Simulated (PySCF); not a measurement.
## CH₁₀NPSi₂: NMR shielding calculation

CH₁₀NPSi₂, computed with GIAO PBE0/pcSseg-1 NMR shielding, non-relativistic, gas phase (PySCF 2.14.0).

The geometry comes from this level: GFN2-xTB, coordinate held. Figures and captions count atoms from 1; the log counts them from 0 in places.

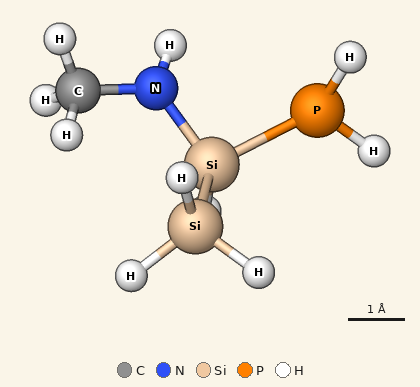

The structure as given in the input (ball-and-stick view, seen at a tilt).

## The input
```
{"job": {"kind": "nmr", "xc": "PBE0", "basis": "pcSseg-1", "every": 1, "pop": false}, "charge": 0, "multiplicity": 1}
C     -2.085728    -0.504600     0.507912
N     -1.155616     0.463496    -0.015056
Si     0.362010     0.057239    -0.709513
Si     1.515568    -1.236888     0.839095
P      1.042467     2.092320    -1.263888
H     -2.694702    -0.057286     1.296052
H     -2.755138    -0.899759    -0.264340
H     -1.527214    -1.337609     0.932152
H     -1.616563     1.294644    -0.358139
H      0.304294    -0.515619    -2.075253
H      1.133340    -2.650793     0.733485
H      2.967263    -1.182571     0.647453
H      1.262453    -0.858321     2.233268
H      2.039595     2.248801    -2.168625
H      1.215054     3.118138    -0.393089
```

The first line tells a small driver script what to run in PySCF; the rest is the geometry in Å.

Launched with:
```bash
OMP_NUM_THREADS=1 python <driver script> task.json out
```

## Output
```
coarse grid: 13224 points
cycle   1  E = -1018.5938071798  dE =  2.111e-01  |g| = 3.761e-01  |ddm| = 3.414e+00
cycle   2  E = -1018.5701754072  dE =  2.363e-02  |g| = 5.050e-01  |ddm| = 1.021e+00
cycle   3  E = -1018.6274176643  dE = -5.724e-02  |g| = 5.970e-02  |ddm| = 6.654e-01
cycle   4  E = -1018.6281750900  dE = -7.574e-04  |g| = 2.000e-02  |ddm| = 8.809e-02
cycle   5  E = -1018.6282707042  dE = -9.561e-05  |g| = 4.015e-03  |ddm| = 2.771e-02
cycle   6  E = -1018.6282746647  dE = -3.961e-06  |g| = 1.160e-03  |ddm| = 7.036e-03
final grid: 111704 points
cycle   7  E = -1018.6534971091  dE = -1.652e-05  |g| = 6.430e-03  |ddm| = 1.797e-02
cycle   8  E = -1018.6534900409  dE =  7.068e-06  |g| = 8.442e-03  |ddm| = 1.544e-02
cycle   9  E = -1018.6535068013  dE = -1.676e-05  |g| = 8.765e-04  |ddm| = 9.378e-03
cycle  10  E = -1018.6535069562  dE = -1.549e-07  |g| = 1.717e-04  |ddm| = 9.269e-04
cycle  11  E = -1018.6535069622  dE = -6.019e-09  |g| = 2.378e-05  |ddm| = 1.485e-04
cycle  12  E = -1018.6535069623  dE = -1.423e-10  |g| = 6.066e-06  |ddm| = 3.877e-05
```

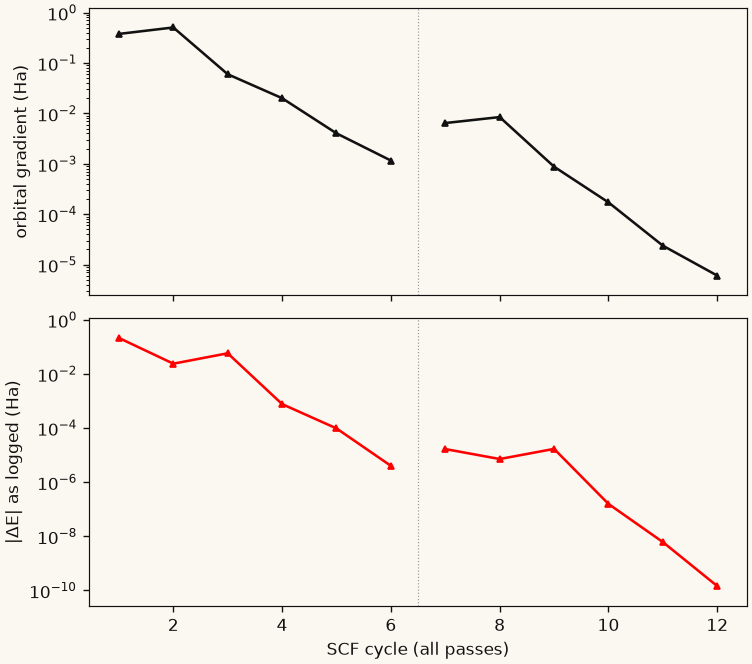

Convergence of the self-consistent field: orbital gradient and size of the energy change against the SCF cycle. The dotted line marks the change from a coarse to the final integration grid. The first 6 cycles use a coarse grid, the final grid takes over at cycle 7, and the field converges after 12 cycles in all.

```
converged SCF energy = -1018.6535069623

GIAO shielding tensors (ppm)
atom      isotropic    diamagn.    paramagn.     s11        s22        s33       span
  0 C      154.379     243.096     -88.718    131.366    145.951    185.819     54.453
  1 N      248.306     323.927     -75.621    193.747    247.052    304.120    110.374
  2 Si     383.063     879.712    -496.650    329.177    364.098    455.914    126.737
  3 Si     466.108     880.576    -414.469    444.183    472.165    481.975     37.792
  4 P      590.370     970.290    -379.920    475.403    596.543    699.163    223.760
  5 H       28.731      28.151       0.580     23.599     26.398     36.197     12.598
  6 H       28.733      27.934       0.799     23.506     26.462     36.230     12.724
  7 H       29.248      29.963      -0.715     24.154     29.445     34.145      9.991
  8 H       31.617      33.353      -1.736     21.044     32.019     41.788     20.744
  9 H       25.976      29.292      -3.316     22.855     23.880     31.192      8.337
 10 H       28.029      29.445      -1.416     24.518     26.130     33.441      8.923
 11 H       28.351      29.231      -0.880     24.931     26.380     33.742      8.811
 12 H       28.152      29.816      -1.664     25.036     26.318     33.102      8.065
 13 H       30.256      30.981      -0.724     24.477     26.686     39.606     15.129
 14 H       30.098      31.681      -1.583     24.315     27.328     38.650     14.335
```

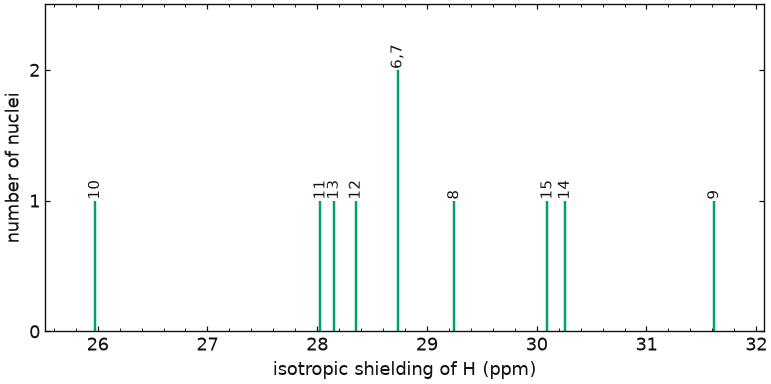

Isotropic shieldings of the hydrogen nuclei in this fixed geometry, labelled by atom number; shielding grows to the right, so chemical shift grows to the left. The least shielded is H10 (26.0 ppm), the most shielded H9 (31.6 ppm).

## Summary

- outcome: converged
- total energy: −1018.653507 hartree
- HOMO: −6.10 eV
- LUMO: −0.38 eV
- dipole moment: 0.90 D
- isotropic shielding, C: 154.4 ppm
- isotropic shielding, N: 248.3 ppm
- isotropic shielding, Si: 383.1 to 466.1 ppm
- isotropic shielding, P: 590.4 ppm
- isotropic shielding, H: 26.0 to 31.6 ppm
- hardware: 1 CPU thread, shared host
- wall time: 12 s
- peak memory: 0.72 GiB

Hardware: one thread of Intel Xeon 6975P-C. The machine was shared with other jobs.
